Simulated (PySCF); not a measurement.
```yaml
atoms:
  - { symbol: F, position_ang: [-2.1468, -0.4528, -0.5696] }
  - { symbol: C, position_ang: [-1.1072, -0.2436, 0.2278] }
  - { symbol: F, position_ang: [-1.3830, 0.8198, 0.9870] }
  - { symbol: F, position_ang: [-0.9952, -1.2957, 1.0368] }
  - { symbol: C, position_ang: [0.2030, -0.0114, -0.5880] }
  - { symbol: F, position_ang: [-0.0745, 0.8592, -1.5857] }
  - { symbol: F, position_ang: [0.4738, -1.2032, -1.2206] }
  - { symbol: C, position_ang: [1.3363, 0.4933, 0.2136] }
  - { symbol: Cl, position_ang: [1.6831, -0.1496, 1.7157] }
  - { symbol: H, position_ang: [2.0194, 1.1885, -0.2397] }
```

Geometry: GFN2-xTB.

The calculation used UKS B3LYP, pcH-1 on C Cl F H, non-relativistic, mean-field spin-orbit, GIAO (PySCF).

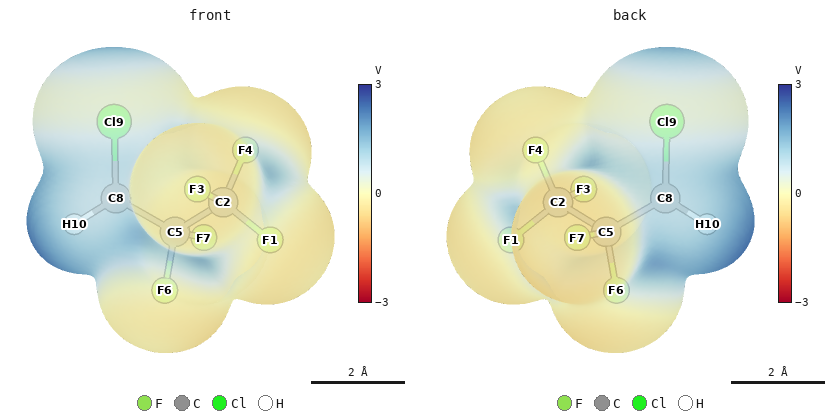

C3HClF5 (doublet). The electrostatic potential painted on the density surface at 0.004 e/bohr³, seen from the front and from behind; red is negative and blue positive.

Describe the electrostatic potential map.

The most negative region (about −0.5 V) lies over F7, the most positive (about +2.3 V) over H10. Cl9 shows a σ-hole: about +1.6 V at the tip opposite its bond, against about +0.2 V on its flanks.

The PySCF run behind this (10 atoms in its input) took 86 s (wall time) on one thread of Arm Neoverse V1, with a peak memory of 0.89 GiB. The host was shared, so the time is rough.
